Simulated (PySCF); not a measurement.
## A study: C$_{3}$H$_{6}$Se, SMILES `C=C[Se]C`

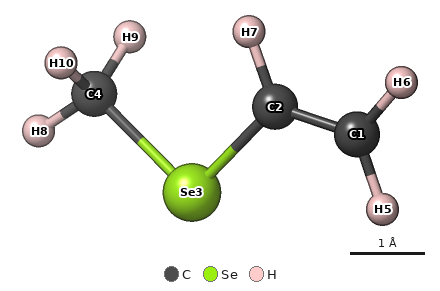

The molecule, with its atoms numbered as below. No frequency check shows the geometry to be a minimum.

Coordinates in Å:

```
C1       2.4175    0.2169   -0.0002
C2       1.1682    0.6506    0.0003
Se3     -0.3607   -0.4772    0.0001
C4      -1.7034    0.9454   -0.0000
H5       2.6549   -0.8338   -0.0015
H6       3.2477    0.9031   -0.0000
H7       0.9195    1.7030    0.0015
H8      -2.6808    0.4707   -0.0017
H9      -1.5843    1.5523   -0.8958
H10     -1.5868    1.5505    0.8949
```

Part 1: Bonding charge

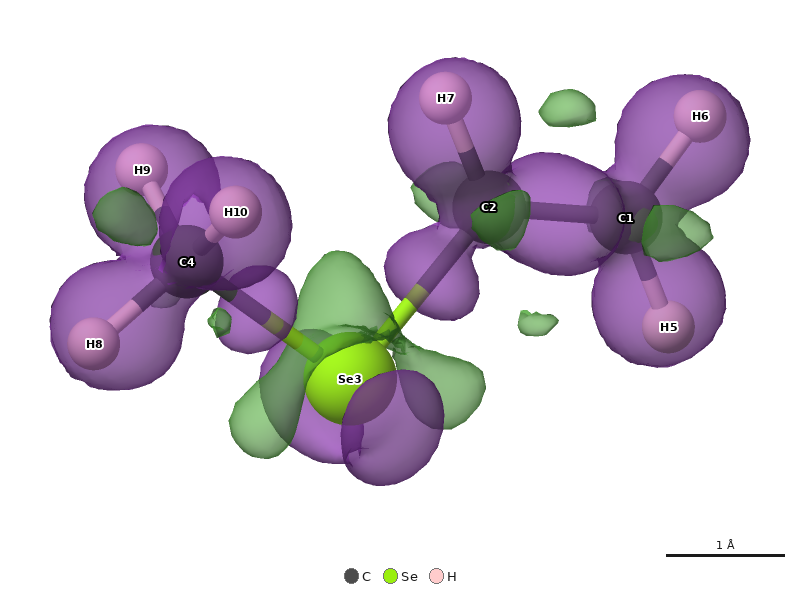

Deformation density (molecule less spherical, spin-averaged free atoms at the same positions), surfaces at ±0.08 e/Å³; purple: gain, green: loss.

Method: PBE0/6-311G**; geometry: GFN2-xTB; program: PySCF.

> How much density has each bond gained at its critical point, relative to the free atoms?

C2–H7: +0.73 e/Å³ at the bond critical point (bond length 1.08 Å, Mayer order 0.9). C1–H5: +0.72 e/Å³ at the bond critical point (bond length 1.08 Å, Mayer order 1.0). C1–H6: +0.71 e/Å³ at the bond critical point (bond length 1.08 Å, Mayer order 1.0). C4–H10 and C4–H9: +0.71 e/Å³ at the bond critical point (bond length 1.09 Å, Mayer order 1.0). C4–H8: +0.70 e/Å³ at the bond critical point (bond length 1.09 Å, Mayer order 1.0). C1–C2: +0.68 e/Å³ at the bond critical point (bond length 1.32 Å, Mayer order 1.9). C2–Se3: +0.18 e/Å³ at the bond critical point (bond length 1.90 Å, Mayer order 1.0). Se3–C4: +0.17 e/Å³ at the bond critical point (bond length 1.96 Å, Mayer order 1.0). In all, 2.2 electrons gather in the regions of gain relative to the promolecule.

> Where do the Hirshfeld charges lie?

The highest Hirshfeld charge is on H8 (+0.05 e), the lowest on C4 (−0.14 e).

```json
{"atom": "C1", "charge (e)": "−0.12"}
{"atom": "C2", "charge (e)": "−0.08"}
{"atom": "Se3", "charge (e)": "+0.04"}
{"atom": "C4", "charge (e)": "−0.14"}
{"atom": "H5", "charge (e)": "+0.05"}
{"atom": "H6", "charge (e)": "+0.05"}
{"atom": "H7", "charge (e)": "+0.05"}
{"atom": "H8", "charge (e)": "+0.05"}
{"atom": "H9", "charge (e)": "+0.05"}
{"atom": "H10", "charge (e)": "+0.05"}
```

Part 2: Bond critical points

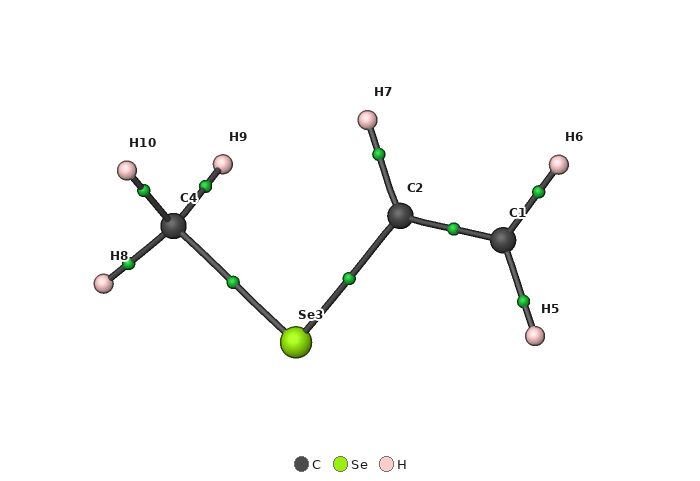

Molecular graph of the electron density (QTAIM): bond paths, bond critical points (green), ring points (magenta, if any); weak paths are dashed.

> How many critical points of each kind are there, and does the count close?

10 nuclei, 9 bond, 0 ring and 0 cage critical points: 10 − 9 + 0 − 0 = 1, as the Poincaré–Hopf relation requires.

> Give the properties at the bond critical points.

```json
{"bond": "C1–C2", "length (Å)": "1.323", "ρ (a.u.)": "0.344", "∇²ρ (a.u.)": "−1.02", "ε": "0.36", "H (a.u.)": "−0.402"}
{"bond": "C1–H5", "length (Å)": "1.077", "ρ (a.u.)": "0.283", "∇²ρ (a.u.)": "−0.98", "ε": "0.02", "H (a.u.)": "−0.286"}
{"bond": "C2–H7", "length (Å)": "1.081", "ρ (a.u.)": "0.282", "∇²ρ (a.u.)": "−0.97", "ε": "0.01", "H (a.u.)": "−0.283"}
{"bond": "C1–H6", "length (Å)": "1.077", "ρ (a.u.)": "0.282", "∇²ρ (a.u.)": "−0.97", "ε": "0.02", "H (a.u.)": "−0.285"}
{"bond": "C4–H10 (2 alike)", "length (Å)": "1.087", "ρ (a.u.)": "0.279", "∇²ρ (a.u.)": "−0.95", "ε": "0.01", "H (a.u.)": "−0.278"}
{"bond": "C4–H8", "length (Å)": "1.087", "ρ (a.u.)": "0.278", "∇²ρ (a.u.)": "−0.94", "ε": "0.00", "H (a.u.)": "−0.277"}
{"bond": "C2–Se3", "length (Å)": "1.900", "ρ (a.u.)": "0.157", "∇²ρ (a.u.)": "−0.12", "ε": "0.22", "H (a.u.)": "−0.096"}
{"bond": "Se3–C4", "length (Å)": "1.956", "ρ (a.u.)": "0.143", "∇²ρ (a.u.)": "−0.11", "ε": "0.11", "H (a.u.)": "−0.079"}
```

> What kind of interaction is C4–H8?

Shared-shell (covalent): ρ = 0.278, ∇²ρ = −0.94, H = −0.277 a.u.

Part 3: Electrostatic potential

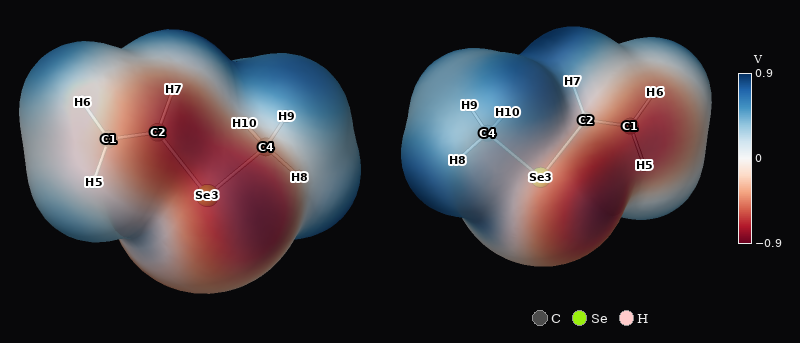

Electrostatic potential on the surface of electron density 0.001 a.u. (back view left, front view right).

> Where are the extremes of the potential on the surface?

Highest: 0.85 V, 1.3 Å from H7. Further maxima include 0.73 V, 1.3 Å from H10, and at like points elsewhere; 0.61 V, 1.3 Å from H6. Lowest: −0.89 V, 2.4 Å from Se3, and at like points elsewhere. The surface is sampled at points, so like sites can differ by a few per cent and only the strongest of them is named.

Part 4: Removing or adding an electron

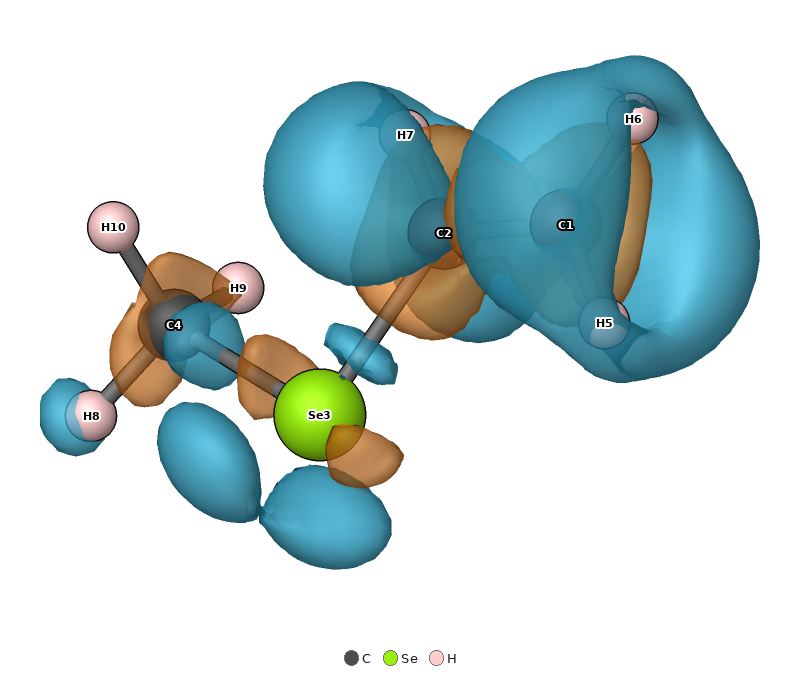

Fukui function f⁺ = ρ(N+1) − ρ(N) at fixed geometry, surfaces at ±0.02 e/Å³ (light blue positive, orange negative).

PySCF calculation, PBE0/def2-TZVP, gas phase; geometry: GFN2-xTB.

> On which atoms does the density change most on addition of an electron?

f⁺ (Hirshfeld-condensed) is largest on C1 (0.22), Se3 (0.19) and C2 (0.17); the vertical electron affinity is −1.91 eV (the stability of the anion's solution wasn't checked; negative, but this basis has no diffuse functions, so it doesn't show that the anion is unbound). Condensed values hint at sites of nucleophilic attack but needn't mark the atom that reacts. Shares this close don't rank the sites. Orbital relaxation makes it negative in places (0.21 e in all).

| atom | f⁺ | charge |
| --- | --- | --- |
| C1 | +0.22 | −0.12 |
| C2 | +0.17 | −0.09 |
| Se3 | +0.19 | +0.05 |
| C4 | +0.04 | −0.14 |
| H5 | +0.10 | +0.05 |
| H6 | +0.09 | +0.05 |
| H7 | +0.08 | +0.05 |
| H8 | +0.04 | +0.05 |
| H9 | +0.03 | +0.05 |
| H10 | +0.03 | +0.05 |

Part 5: Localised orbitals

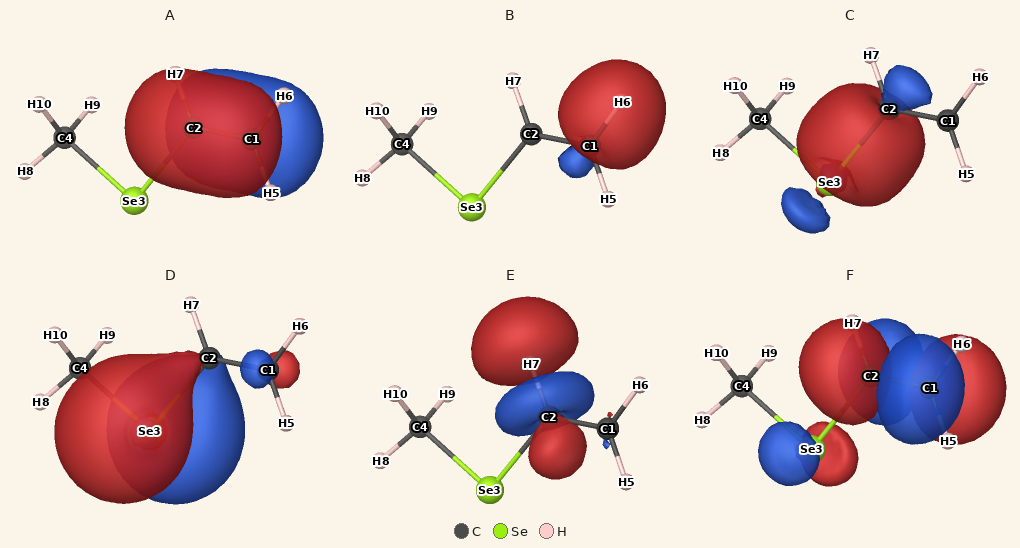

Intrinsic bond orbitals (IBO), occupied and valence-virtual; each surface holds about 85 % of the orbital's density. Energies are diagonal elements of the Fock matrix.

Level of theory: PBE0/def2-SVPD (PySCF), at a geometry from GFN2-xTB.

> What does each orbital represent in a Lewis picture?

By panel:
- A: π bond C1–C2 (C1 50 %, C2 49 %; −8.2 eV)
- B: σ bond C1–H6 (C1 58 %, H6 41 %; −13.8 eV)
- C: σ bond C2–Se3 (C2 52 %, Se3 47 %; −14.2 eV)
- D: lone pair on Se3 (p-type) (Se3 94 %; −6.9 eV)
- E: σ* orbital H7–C2 (H7 57 %, C2 42 %; 10.2 eV)
- F: π* orbital C2–C1 (C2 48 %, C1 47 %, Se3 5 %; 1.4 eV)

The PySCF runs shown took 19 s, 2.5 min and 20 s on 1 thread of Arm Neoverse V1, on a shared host.
